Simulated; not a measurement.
**Electron–phonon scattering in AlGaMo in the AlB2 type**

How good a conductor is AlGaMo in the AlB2 type when only phonons scatter, and how much computing does the answer need?

Calculated with an electronic-structure code; DFT PBE, scalar-relativistic, plane waves, PAW; PAW set soft_1.

The structure was built from a prototype and need not be the compound's stable phase.

## Step 1: Starting point

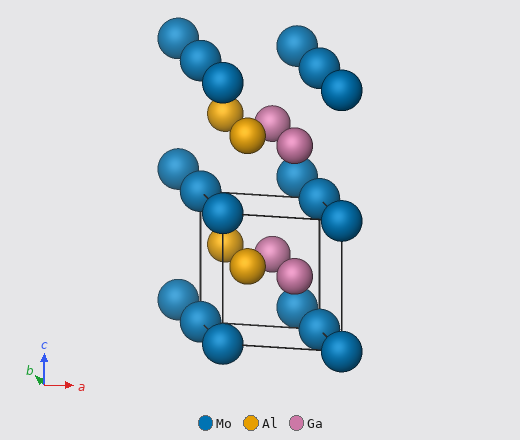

Start, viewed slightly off an axis; molybdenum blue, aluminium orange, gallium pink. 1×2×2 cells are drawn. Some periodic images of atoms are drawn too.

## Step 2: Relaxation

The structure is brought to rest under this functional.

The input, input.yaml:

```yaml
crystal:
  lattice:
    - [3.8486, 0.0, 0.0]
    - [-1.9243, 3.33298, 0.0]
    - [0.0, 0.0, 4.04103]
  atoms:
    - { symbol: Mo, position: [0.0, 0.0, 0.0] }
    - { symbol: Al, position: [0.33333333, 0.66666667, 0.5] }
    - { symbol: Ga, position: [0.66666667, 0.33333333, 0.5] }
kpoints:
  mp_grid: { grid: [9, 9, 8] }
hamiltonian:
  xc: pbe
  pseudopotentials: { kind: paw, paw: { folder: soft_1 } }
scf:
  occupations: { method: gaussian, width: 0.1 }
output:
  forces: true
  stress: true
  eigenvalues: true
relax:
  adjacent_minimum: "off"
  f_tol: 0.005
  max_steps: 80
  cell: { stress_tol: 0.05 }
```

Run with:

```sh
$ dft run input.yaml --threads 4 --pin off --max-ram 12288MiB --backend cpu --events-out ev --progress --plain --runs-dir out
```

Numbers of over 12 decimals in the logs are rounded to 6 here.

The program printed:

```text
Engine: dft, aarch64-unknown-linux-gnu
Pseudopotentials: kind: paw
Pseudopotential: Mo, paw, valence charge 14, recommended cutoff 420 eV (normal), soft_1/Mo.paw
Pseudopotential: Al, paw, valence charge 3, recommended cutoff 420 eV (normal), soft_1/Al.paw
Pseudopotential: Ga, paw, valence charge 13, recommended cutoff 420 eV (normal), soft_1/Ga.paw
Functional definition: PBE
  parameter kappa = 0.804
  parameter beta = 0.066725
  exchange = pbe_x(kappa = kappa, mu = beta*pi^2/3)
  correlation = pbe_c(beta = beta)
Crystal: 3 atoms, lattice volume = 51.836 Å³
Basis set: ecut = 420 eV, 1021 PW (Γ), exchange–correlation on 54×54×60 points (8 copies of the dense FFT grid, shifted against one another)
Bands: 19, of which v1, the nominal top of the filled ones, is band 15 counted from 1 (14 counted from 0)
Symmetry: 12 space group operations
Space group: P-6m2 (ITA 187), of the structure as read, at distance tolerance 3.7e-5 Å
k-points: 60 of 648 (time reversal used)
Non-local potential: Mo, projectors of the file, l = 0: 3, l = 1: 2, l = 2: 2, l = 3: 1
Non-local potential: Al, projectors of the file, l = 0: 2, l = 1: 2, l = 2: 1
Non-local potential: Ga, projectors of the file, l = 0: 2, l = 1: 2, l = 2: 3, l = 3: 1
PAW form: soft (Blöchl's): semilocal exchange-correlation on the pseudo side does not see the compensation charge
PAW one-centre angular grid: Mo, 590 points (default); XC on 64 Gauss nodes
PAW one-centre angular grid: Al, 110 points (default); XC on 64 Gauss nodes
PAW one-centre angular grid: Ga, 590 points (default); XC on 64 Gauss nodes
Initial density: superposition of atomic densities (chi_scale 0.1, normalization cell, long waves kept (reshape's long-wave potential 0.00 eV rms))
Initial wavefunctions: pseudopotential atomic-orbital guess
Functional: x = pbe(κ = 0.804, μ = 0.219515), c = pbe(β = 0.066725)
SCF iter   1: F=—  HF=-9277.257493 eV  |F-HF|=—  |Δ(HF+E_count)|=         —  Δρ=1.23e-1  dr2=1.77e1  ethr=3.10e-3  ⟨swp⟩=5.2  Hψ=5436  notcnv=0
preconditioner: auto → Kerker (q_TF=auto, 2.491 Å⁻¹)  [metal: Δε(μ)=0.035 eV  Ē_g=12.053 eV  σ=0.100 eV  W_gap=0.19  n_scr=20 (ndim 8)  ℏωp=24.2 eV  f_vac=0.000  D(μ)=1.68/eV (n_scr^D=8)]
SCF iter   2: F=—  HF=-9274.109406 eV  |F-HF|=—  |Δ(HF+E_count)|=    3.15e0  Δρ=2.36e-2  dr2=3.10e-1  ethr=3.10e-3  ⟨swp⟩=3.0  Hψ=2915  notcnv=0  defer=2
SCF iter   3: F=—  HF=-9274.076311 eV  |F-HF|=—  |Δ(HF+E_count)|=   3.31e-2  Δρ=1.43e-2  dr2=6.42e-2  ethr=1.03e-3  ⟨swp⟩=2.1  Hψ=2447  notcnv=0
SCF iter   4: F=—  HF=-9274.081217 eV  |F-HF|=—  |Δ(HF+E_count)|=   4.91e-3  Δρ=4.87e-3  dr2=9.11e-3  ethr=2.14e-4  ⟨swp⟩=2.0  Hψ=2049  notcnv=0
SCF iter   5: F=—  HF=-9274.072785 eV  |F-HF|=—  |Δ(HF+E_count)|=   8.43e-3  Δρ=1.49e-3  dr2=1.50e-3  ethr=3.04e-5  ⟨swp⟩=2.0  Hψ=1685  notcnv=0
SCF iter   6: F=—  HF=-9274.072690 eV  |F-HF|=—  |Δ(HF+E_count)|=   9.54e-5  Δρ=7.35e-4  dr2=3.83e-4  ethr=4.98e-6  ⟨swp⟩=2.1  Hψ=1575  notcnv=0
SCF iter   7: F=—  HF=-9274.072619 eV  |F-HF|=—  |Δ(HF+E_count)|=   7.08e-5  Δρ=1.68e-4  dr2=2.35e-5  ethr=1.28e-6  ⟨swp⟩=2.0  Hψ=1250  notcnv=0
SCF iter   8: F=—  HF=-9274.072607 eV  |F-HF|=—  |Δ(HF+E_count)|=   1.17e-5  Δρ=4.60e-5  dr2=1.29e-6  ethr=7.84e-8  ⟨swp⟩=2.4  Hψ=1650  notcnv=0
SCF iter   9: F=—  HF=-9274.072607 eV  |F-HF|=—  |Δ(HF+E_count)|=   2.96e-9  Δρ=1.78e-5  dr2=2.64e-7  ethr=4.28e-9  ⟨swp⟩=2.4  Hψ=1967  notcnv=0
SCF iter  10: F=-9274.072607 eV  HF=-9274.072607 eV  |F-HF|=4.98e-9  |Δ(HF+E_count)|=   4.42e-8  Δρ=4.30e-6  dr2=1.05e-8  ethr=3.33e-10  ⟨swp⟩=4.0  Hψ=3606  notcnv=0
SCF 1 converged in 10 iterations: F = -9274.072607 eV  dr2 = 1.05e-8
  greatest PAW one-centre occupation: 0.999 electrons in one spin orbital (limit 2), on the Mo atom at site 0 (counted from 0), in its partial waves of l = 0
relax step   1: F+E_penalty+E_count = -9274.07260720 eV  Δ(F+E_penalty+E_count) = +0.000e0 eV  max|allowed force component| = 2.968e-17 eV/Å  Δτ_max = 0.0000 Å  P = -0.198 GPa  Ω = 51.836 Å³  (10 SCF iters, dr2 threshold 1.00e-7 eV, accepted)
Crystal: 3 atoms, lattice volume = 50.803 Å³
Initial density: handed on by an earlier stage of this run
Initial wavefunctions: those handed on with the density
iter 1 solved again at ethr=2.26e-4 eV; its pass at ethr=3.10e-3 eV (dr2=6.78e-2 eV) is discarded
SCF iter   1: F=—  HF=-9274.583061 eV  |F-HF|=—  |Δ(HF+E_count)|=         —  Δρ=1.29e-2  dr2=6.70e-2  ethr=2.26e-4  ⟨swp⟩=1.3  Hψ=7615  notcnv=0
preconditioner: auto → Kerker (q_TF=auto, 2.499 Å⁻¹)  [metal: Δε(μ)=0.005 eV  Ē_g=10.773 eV  σ=0.100 eV  W_gap=0.03  n_scr=20 (ndim 8)  ℏωp=24.4 eV  f_vac=0.000  D(μ)=4.61/eV (n_scr^D=58)]
SCF iter   2: F=—  HF=-9274.571904 eV  |F-HF|=—  |Δ(HF+E_count)|=   1.12e-2  Δρ=3.37e-3  dr2=3.62e-3  ethr=2.23e-4  ⟨swp⟩=1.1  Hψ=1164  notcnv=0
SCF iter   3: F=—  HF=-9274.571633 eV  |F-HF|=—  |Δ(HF+E_count)|=   2.71e-4  Δρ=1.71e-3  dr2=1.19e-3  ethr=1.21e-5  ⟨swp⟩=1.9  Hψ=1503  notcnv=0
SCF iter   4: F=—  HF=-9274.571554 eV  |F-HF|=—  |Δ(HF+E_count)|=   7.95e-5  Δρ=4.26e-4  dr2=9.69e-5  ethr=3.97e-6  ⟨swp⟩=2.2  Hψ=1789  notcnv=0
SCF iter   5: F=—  HF=-9274.571529 eV  |F-HF|=—  |Δ(HF+E_count)|=   2.49e-5  Δρ=1.94e-4  dr2=1.63e-5  ethr=3.23e-7  ⟨swp⟩=2.2  Hψ=1917  notcnv=0
SCF iter   6: F=—  HF=-9274.571524 eV  |F-HF|=—  |Δ(HF+E_count)|=   4.89e-6  Δρ=8.02e-5  dr2=2.34e-6  ethr=5.42e-8  ⟨swp⟩=2.8  Hψ=2149  notcnv=0
SCF iter   7: F=-9274.571523 eV  HF=-9274.571523 eV  |F-HF|=9.08e-9  |Δ(HF+E_count)|=   5.99e-7  Δρ=2.44e-5  dr2=2.44e-7  ethr=1.00e-9  ⟨swp⟩=5.1  Hψ=6418  notcnv=0
the search or the solves at the SCF's close seem to have found levels that the self-consistency loop had missed (the run counts 1). By its estimate they hold under 1e-12 electrons; where the run keeps them, the occupations were computed again with them
SCF 2 converged in 7 iterations: F = -9274.571523 eV  dr2 = 2.44e-7
relax step   2: F+E_penalty+E_count = -9274.57152330 eV  Δ(F+E_penalty+E_count) = -4.989e-1 eV  max|allowed force component| = 1.234e-17 eV/Å  Δτ_max = 0.0000 Å  P = -1.091 GPa  Ω = 50.803 Å³  energy of the carried Pulay correction = +2.396e-4 eV  (7 SCF iters, dr2 threshold 3.00e-7 eV, accepted)
Crystal: 3 atoms, lattice volume = 49.716 Å³
Basis set: ecut = 420 eV, 961 PW (Γ), exchange–correlation on 54×54×60 points (8 copies of the dense FFT grid, shifted against one another)
iter 1 solved again at ethr=2.30e-4 eV; its pass at ethr=3.10e-3 eV (dr2=6.89e-2 eV) is discarded
SCF iter   1: F=—  HF=-9275.081121 eV  |F-HF|=—  |Δ(HF+E_count)|=         —  Δρ=1.11e-2  dr2=6.81e-2  ethr=2.30e-4  ⟨swp⟩=1.8  Hψ=8124  notcnv=0
[...]
relax step   3: F+E_penalty+E_count = -9275.06709173 eV  Δ(F+E_penalty+E_count) = -4.956e-1 eV  max|allowed force component| = 2.949e-17 eV/Å  Δτ_max = 0.0000 Å  P = -2.042 GPa  Ω = 49.716 Å³  energy of the carried Pulay correction = +4.940e-4 eV  (6 SCF iters, dr2 threshold 3.00e-7 eV, accepted)
[... from here on, the SCF cycles and remarks between the steps are left out ...]
relax step   4: F+E_penalty+E_count = -9275.50984229 eV  Δ(F+E_penalty+E_count) = -4.428e-1 eV  max|allowed force component| = 1.523e-17 eV/Å  Δτ_max = 0.0000 Å  P = -1.342 GPa  Ω = 48.211 Å³  energy of the carried Pulay correction = +8.417e-4 eV  (6 SCF iters, dr2 threshold 3.00e-7 eV, accepted)
relax step   5: F+E_penalty+E_count = -9275.85148499 eV  Δ(F+E_penalty+E_count) = -3.416e-1 eV  max|allowed force component| = 8.674e-18 eV/Å  Δτ_max = 0.0000 Å  P = +0.162 GPa  Ω = 46.760 Å³  energy of the carried Pulay correction = +1.187e-3 eV  (6 SCF iters, dr2 threshold 3.00e-7 eV, accepted)
relax step   6: F+E_penalty+E_count = -9276.17401279 eV  Δ(F+E_penalty+E_count) = -3.225e-1 eV  max|allowed force component| = 1.349e-17 eV/Å  Δτ_max = 0.0000 Å  P = +0.757 GPa  Ω = 45.755 Å³  energy of the carried Pulay correction = +1.442e-3 eV  (7 SCF iters, dr2 threshold 3.00e-7 eV, accepted)
relax step   7: F+E_penalty+E_count = -9276.49070056 eV  Δ(F+E_penalty+E_count) = -3.167e-1 eV  max|allowed force component| = 9.926e-18 eV/Å  Δτ_max = 0.0000 Å  P = +3.231 GPa  Ω = 44.592 Å³  energy of the carried Pulay correction = +1.739e-3 eV  (6 SCF iters, dr2 threshold 3.00e-7 eV, accepted)
relax step   8: F+E_penalty+E_count = -9276.67652196 eV  Δ(F+E_penalty+E_count) = -1.858e-1 eV  max|allowed force component| = 6.149e-17 eV/Å  Δτ_max = 0.0000 Å  P = +6.421 GPa  Ω = 43.776 Å³  energy of the carried Pulay correction = +1.962e-3 eV  (6 SCF iters, dr2 threshold 3.00e-7 eV, accepted)
relax step   9: F+E_penalty+E_count = -9276.70509519 eV  Δ(F+E_penalty+E_count) = -2.857e-2 eV  max|allowed force component| = 6.939e-18 eV/Å  Δτ_max = 0.0000 Å  P = -1.757 GPa  Ω = 45.941 Å³  energy of the carried Pulay correction = +1.463e-3 eV  (6 SCF iters, dr2 threshold 3.00e-7 eV, accepted)
relax step  10: F+E_penalty+E_count = -9276.70862899 eV  Δ(F+E_penalty+E_count) = -3.534e-3 eV  max|allowed force component| = 4.915e-18 eV/Å  Δτ_max = 0.0000 Å  P = -0.135 GPa  Ω = 45.479 Å³  energy of the carried Pulay correction = +1.569e-3 eV  (6 SCF iters, dr2 threshold 3.00e-7 eV, accepted)
relax step  11: F+E_penalty+E_count = -9276.70866511 eV  Δ(F+E_penalty+E_count) = -3.611e-5 eV  max|allowed force component| = 1.927e-17 eV/Å  Δτ_max = 0.0000 Å  P = -0.003 GPa  Ω = 45.439 Å³  energy of the carried Pulay correction = +1.578e-3 eV  (6 SCF iters, dr2 threshold 8.58e-8 eV, accepted)
relax step  12: F+E_penalty+E_count = -9276.71764498 eV  Δ(F+E_penalty+E_count) = -8.980e-3 eV  max|allowed force component| = 1.966e-17 eV/Å  Δτ_max = 0.0000 Å  P = +0.374 GPa  Ω = 45.439 Å³  stress off target by 5.62e-1 GPa  SCF on the basis re-selected at this cell (its energy is not comparable with the rows above)  (7 SCF iters)
relax step  13: F+E_penalty+E_count = -9276.71789714 eV  Δ(F+E_penalty+E_count) = -2.522e-4 eV  max|allowed force component| = 9.926e-18 eV/Å  Δτ_max = 0.0000 Å  P = +0.025 GPa  Ω = 45.556 Å³  energy of the carried Pulay correction = -3.318e-5 eV  (6 SCF iters, dr2 threshold 3.00e-7 eV, accepted)
iter 1 solved again at ethr=1.93e-8 eV; its pass at ethr=3.10e-3 eV (dr2=5.79e-6 eV) is discarded
SCF iter   1: F=—  HF=-9276.717906 eV  |F-HF|=—  |Δ(HF+E_count)|=         —  Δρ=1.83e-4  dr2=3.16e-7  ethr=1.93e-8  ⟨swp⟩=3.2  Hψ=8454  notcnv=0
preconditioner: auto → none  [metal: Δε(μ)=0.005 eV  Ē_g=11.336 eV  σ=0.100 eV  W_gap=0.03  n_scr=8 (ndim 8)  ℏωp=25.8 eV  f_vac=0.000  D(μ)=2.04/eV (n_scr^D=26)]
SCF iter   2: F=—  HF=-9276.717925 eV  |F-HF|=—  |Δ(HF+E_count)|=   1.87e-5  Δρ=9.15e-5  dr2=8.06e-8  ethr=1.05e-9  ⟨swp⟩=2.1  Hψ=1330  notcnv=0
SCF iter   3: F=—  HF=-9276.717934 eV  |F-HF|=—  |Δ(HF+E_count)|=   8.54e-6  Δρ=3.79e-6  dr2=5.13e-9  ethr=2.69e-10  ⟨swp⟩=2.0  Hψ=1748  notcnv=0
SCF iter   4: F=—  HF=-9276.717934 eV  |F-HF|=—  |Δ(HF+E_count)|=   1.12e-9  Δρ=4.68e-7  dr2=1.54e-10  ethr=1.71e-11  ⟨swp⟩=2.0  Hψ=1778  notcnv=0
iter 5 did not close the SCF: its close was put off for the readings that it lacked (scf_convergence_deferred on its scf_iter line)
SCF iter   5: F=-9276.717934 eV  HF=-9276.717934 eV  |F-HF|=1.46e-11  |Δ(HF+E_count)|=  9.09e-12  Δρ=2.00e-7  dr2=2.77e-11  ethr=1.00e-12  ⟨swp⟩=1.1  Hψ=1222  notcnv=0
SCF iter   6: F=-9276.717934 eV  HF=-9276.717934 eV  |F-HF|=1.82e-12  |Δ(HF+E_count)|=  1.82e-12  Δρ=2.93e-8  dr2=2.39e-13  ethr=1.00e-12  ⟨swp⟩=4.0  Hψ=4700  notcnv=0
SCF 14 converged in 6 iterations: F = -9276.717934 eV  dr2 = 2.39e-13
relax step  14: F+E_penalty+E_count = -9276.71793358 eV  Δ(F+E_penalty+E_count) = -3.645e-5 eV  max|allowed force component| = 9.926e-18 eV/Å  Δτ_max = 0.0000 Å  P = +0.025 GPa  Ω = 45.556 Å³  stress off target by 4.41e-2 GPa  SCF on the basis re-selected at this cell (its energy is not comparable with the rows above)  (6 SCF iters)
basis re-selected at this cell: Δ(F+E_penalty+E_count) = -3.645e-5 eV, ΔP = +0.000 GPa vs the last step (what re-selecting the basis moved, of the pressure what is left beyond the Pulay correction that the steps carried, after the strain that the cell walked since its last selection, with what the two solves' SCF thresholds leave and, on support functions, any second-order correction that the steps lacked; it is no m [...]
SCF converged after 6 iterations
Free energy (F): -9276.717934 eV
Harris-Foulkes:  -9276.717934 eV  (|F-HF|=1.82e-12)
Internal energy: -9276.707719 eV  (E = F + TS)
E sigma→0 (E₀):  -9276.712826 eV
Entropy (-TS):   -0.010215 eV (-3.405 meV/atom)
Fermi energy:    14.438030 eV
--- Per-component energies (eV) ---
  E_band       = -95.242474
  E_kinetic    = 558.678814
  E_local      = -2426.813778  (includes V_loc(G=0)·N_el)
  E_nonlocal   = 67.025317
  E_hartree    = 1291.613617
  E_xc         = -278.120937
  E_vxc        = -306.133799  (∫ρ·V_xc dr)
  E_paw        = -5673.527034  (= ΣΔE_a)
  E_vpaw       = -571.226113  (= ΣTr[D̂ρ^β])
  E_aug_tail   = -0.000163  (compensation charges beyond the density's cutoff)
  E_ewald      = -2815.563556
  E_smearing   = -0.010215  (= −TS)
  E_closure    = 0.000000  (closes the sum)
  Σ components = -9276.717934   (vs F -9276.717934, Δ=0.00e0)
--- Forces (eV/Å), atoms counted from 1 ---
  atom   1  Mo    -0.00000000     0.00000000     0.00000000
  atom   2  Al    -0.00000000     0.00000000    -0.00000000
  atom   3  Ga     0.00000000     0.00000000    -0.00000000
  max |Σ_I F_I| component: 1.27e-17 eV/Å
--- Stress (GPa, compression-positive) ---
        0.044147       0.000000       0.000000
       -0.000000       0.044147      -0.000000
        0.000000      -0.000000      -0.012440
  P = ⅓ Tr σ = 0.0253 GPa (0.253 kbar)
--- Band table (eV; the first three rows and the last of 60) ---
  k-point 0: bands = [... 11 lower, 10.1824, 11.1870, 12.6824, 15.3762, 15.3762, 16.2147, 16.2147, 18.7381]
  k-point 1: bands = [... 11 lower, 10.4688, 11.7480, 12.9661, 14.0940, 14.0940, 17.4758, 17.4758, 18.6459]
  k-point 2: bands = [... 11 lower, 11.2892, 12.5261, 12.6786, 12.6786, 13.8785, 17.0607, 17.9464, 17.9464]
  k-point 59: bands = [... 11 lower, 11.0505, 11.3892, 12.9746, 14.1488, 15.0987, 15.3726, 15.7685, 16.4756]
--- Relaxed structure (12 steps of the walk, 12 accepted, 2 SCFs on fresh bases) ---
  F+E_penalty+E_count = -9276.71793358 eV   max|allowed force component| = 9.926e-18 eV/Å   (the final SCF, on the basis selected at the relaxed cell)
  cell:  # Å, volume = 45.5560 Å³
    - [4.413201, 0, 1.3169334618017997e-17]
    - [-2.206601, 3.821944, -6.5846673090089954e-18]
    - [1.382781248631576e-17, 0, 2.700896]
  atoms:
    - { symbol: Mo, position: [0, 0, 0] }
    - { symbol: Al, position: [0.333333, 0.666667, 0.5] }
    - { symbol: Ga, position: [0.666667, 0.333333, 0.5] }
```

The job ended after 25 s (4 threads of Arm Neoverse V2, shared host; peak memory 0.44 GiB; 93 s of CPU time).

Relaxation path:

| step | energy less that of the first step (eV) | largest force component (eV/Å) | pressure (GPa) | volume (Å³) |
| --- | --- | --- | --- | --- |
| 1 | 0.0000 | 0.0000 | -0.20 | 51.84 |
| 2 | -0.4989 | 0.0000 | -1.09 | 50.80 |
| 3 | -0.9945 | 0.0000 | -2.04 | 49.72 |
| 4 | -1.4372 | 0.0000 | -1.34 | 48.21 |
| 5 | -1.7789 | 0.0000 | 0.16 | 46.76 |
| 6 | -2.1014 | 0.0000 | 0.76 | 45.75 |
| 7 | -2.4181 | 0.0000 | 3.23 | 44.59 |
| 8 | -2.6039 | 0.0000 | 6.42 | 43.78 |
| 9 | -2.6325 | 0.0000 | -1.76 | 45.94 |
| 10 | -2.6360 | 0.0000 | -0.14 | 45.48 |
| 11 | -2.6361 | 0.0000 | 0.00 | 45.44 |
| 12* | -2.6450 | 0.0000 | 0.37 | 45.44 |
| 13 | -2.6453 | 0.0000 | 0.03 | 45.56 |
| 14* | -2.6453 | 0.0000 | 0.03 | 45.56 |

Relaxation steps marked * repeat the geometry before them on a plane-wave basis chosen anew for their cell, so energy and pressure can jump there.

Forces are held to the 12 operations that the run works with; a distortion that breaks them can't arise in this run.

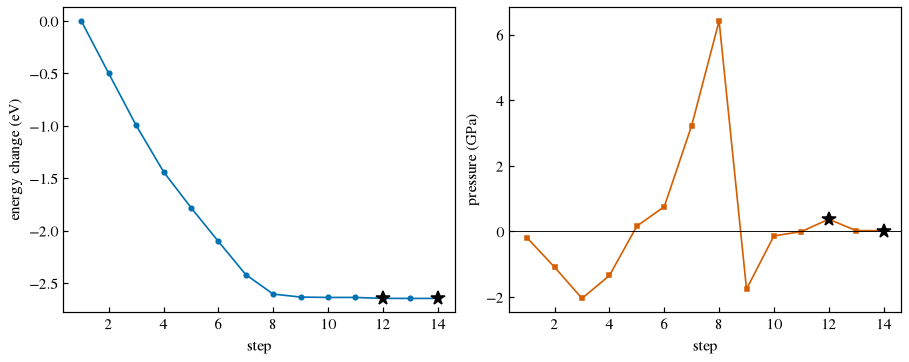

Energy and pressure along the relaxation. Stars mark steps on a basis chosen anew.

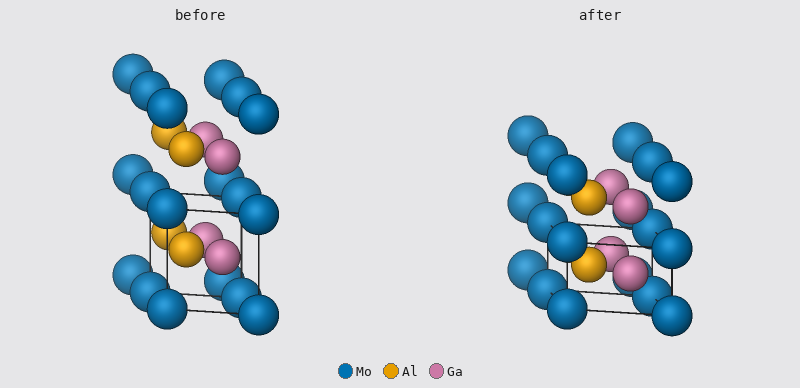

Before and after, at one scale.

| cell as run | before | after | change |
| --- | --- | --- | --- |
| a (Å) | 3.849 | 4.413 | +14.7 % |
| b (Å) | 3.849 | 4.413 | +14.7 % |
| c (Å) | 4.041 | 2.701 | -33.2 % |
| volume (Å³/atom) | 17.28 | 15.19 | -12.1 % |

Final coordinates:

```xyz
3
Lattice="4.4132 0.0000 0.0000 -2.2066 3.8219 0.0000 0.0000 0.0000 2.7009" Properties=species:S:1:pos:R:3 pbc="T T T"
Mo    0.0000    0.0000    0.0000
Al    0.0000    2.5480    1.3504
Ga    2.2066    1.2740    1.3504
```

This step gave:

* pressure: 0.02528 GPa
* volume per atom: 15.19 Å³/atom
* metallic on mesh: yes
* gap on the k-mesh: 0 eV

The largest force is now zero by symmetry and the largest stress component 0.044 GPa.

## Step 3: Relaxing cell and atoms

The cell moved far, so the relaxation is started again from the new cell to confirm it.

input.yaml, the sections that differ from step 2:

```yaml
crystal:
  lattice:
    - [4.4132010535, 0.0, 0.0]
    - [-2.2066005267, 3.8219442243, 0.0]
    - [0.0, 0.0, 2.7008959877]
  atoms:
    - { symbol: Mo, position: [0.0, 0.0, 0.0] }
    - { symbol: Al, position: [0.3333333333, 0.6666666667, 0.5] }
    - { symbol: Ga, position: [0.6666666667, 0.3333333333, 0.5] }
kpoints:
  mp_grid: { grid: [9, 9, 12] }
# hamiltonian, scf, output, relax: as in step 2
```

The program printed:

```text
[the first part of the log is left out]
  E_vxc        = -306.091136  (∫ρ·V_xc dr)
  E_paw        = -5673.430957  (= ΣΔE_a)
  E_vpaw       = -571.062144  (= ΣTr[D̂ρ^β])
  E_aug_tail   = -0.000167  (compensation charges beyond the density's cutoff)
  E_ewald      = -2812.961277
  E_smearing   = -0.011390  (= −TS)
  E_closure    = 0.000000  (closes the sum)
  Σ components = -9276.704071   (vs F -9276.704071, Δ=0.00e0)
[...]
--- Stress (GPa, compression-positive) ---
       -0.009974       0.000000      -0.000000
        0.000000      -0.009974      -0.000000
       -0.000000      -0.000000      -0.022215
  P = ⅓ Tr σ = -0.0141 GPa (-0.141 kbar)
--- Band table (eV; the first three rows and the last of 84) ---
[...]
--- Relaxed structure (3 steps of the walk, 3 accepted, 1 SCFs on fresh bases) ---
[...]
cell:  # Å, volume = 45.6377 Å³
    - [4.422082, -2.892570919285703e-11, 0.0]
    - [-2.211041, 3.829636, 0.0]
    - [0.0, 0.0, 2.694880]
  atoms:
    - { symbol: Mo, position: [0, 0, 0.0] }
    - { symbol: Al, position: [0.333333, 0.666667, 0.500000] }
    - { symbol: Ga, position: [0.666667, 0.333333, 0.500000] }
```

The job ended after 7.7 s (4 threads; peak memory 0.44 GiB).

Step by step:

| step | energy less that of the first step (eV) | largest force component (eV/Å) | pressure (GPa) | volume (Å³) |
| --- | --- | --- | --- | --- |
| 1 | 0.0000 | 0.0000 | 0.18 | 45.56 |
| 2 | -0.0004 | 0.0000 | 0.04 | 45.62 |
| 3 | -0.0004 | 0.0000 | -0.01 | 45.64 |
| 4 | -0.0004 | 0.0000 | -0.01 | 45.64 |

The log counts 1 steps on a newly chosen plane-wave basis, not all of them marked here; energy and pressure can jump at such steps.

| conventional cell, symmetrised | before | after | change |
| --- | --- | --- | --- |
| a (Å) | 4.413 | 4.422 | +0.2 % |
| b (Å) | 4.413 | 4.422 | +0.2 % |
| c (Å) | 2.701 | 2.695 | -0.2 % |
| volume (Å³/atom) | 15.19 | 15.21 | +0.2 % |

Final coordinates:

```cif
data_structure
_symmetry_space_group_name_H-M 'P 1'
_symmetry_Int_Tables_number 1
_cell_length_a 4.4221
_cell_length_b 4.4221
_cell_length_c 2.6949
_cell_angle_alpha 90.000
_cell_angle_beta 90.000
_cell_angle_gamma 120.000
_cell_volume 45.64
loop_
_atom_site_label
_atom_site_type_symbol
_atom_site_fract_x
_atom_site_fract_y
_atom_site_fract_z
_atom_site_occupancy
Mo1 Mo 0.00000 0.00000 0.00000 1
Al2 Al 0.33333 0.66667 0.50000 1
Ga3 Ga 0.66667 0.33333 0.50000 1
```

This step gave:

```yaml
pressure: -0.01405 GPa
volume_per_atom: 15.21 Å³/atom
```

The largest force is now zero by symmetry and the largest stress component 0.022 GPa.

[end of part 1 of 3]

[Logs are printed without paths, hosts, clocks, repeated set-up lines and the standing remarks that a program may print on its own settings, such as how far it seeks lower states.]

[Hosts, paths, dates, database ids (printed as entryN), source tags and the programs' standing remarks are cut or masked in the printed files.]
